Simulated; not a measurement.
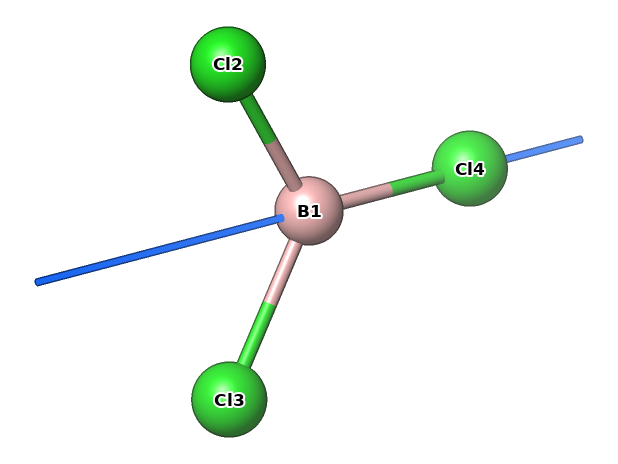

A line through the centre of mass is drawn in. Atoms fade into the background with distance from the viewer. Computed geometry: PBE0-D4/def2-TZVP optimisation.

> Is the line a proper rotation axis of the structure, and of what order?

Yes, a C2 axis. A turn by 180° leaves B1, Cl4 in place and moves Cl2 ↔ Cl3. The point group is D3h.

The PBE0-D4/def2-TZVP relaxation behind this (4 atoms in its input) needed 12 s of wall time on 2 threads of Arm Neoverse V2. The host was shared with other jobs. The program was a development build.
